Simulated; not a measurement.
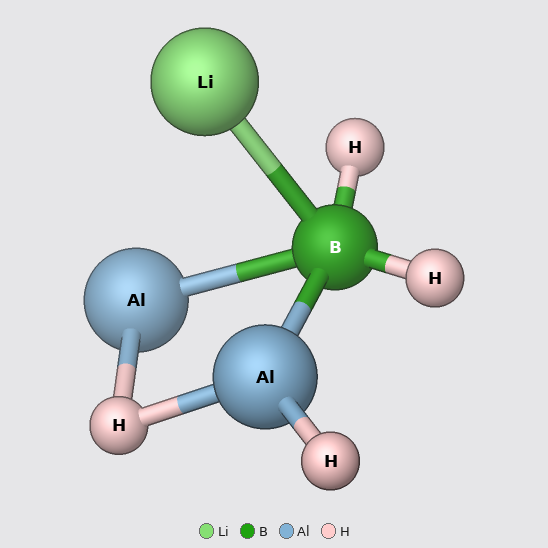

The computed structure is the end point of a PBE0-D4/def2-TZVP optimisation. No frequency run is at hand to confirm it as a minimum. Method: RKS PBE0-D4/def2-TZVPP.

Predict the main results.

The species is Al₂BH₄Li.
- HOMO energy (Kohn–Sham orbital): −5.27 eV
- LUMO energy (Kohn–Sham orbital): −1.52 eV
- HOMO–LUMO gap: 3.75 eV
- dispersion correction: −14.0 kJ/mol

A run of the PBE0-D4/def2-TZVPP calculation behind this (8 atoms in its input) took 3.5 s of wall time on 2 threads of Intel Xeon Platinum 8259CL. The host was shared, and the program was a development build.
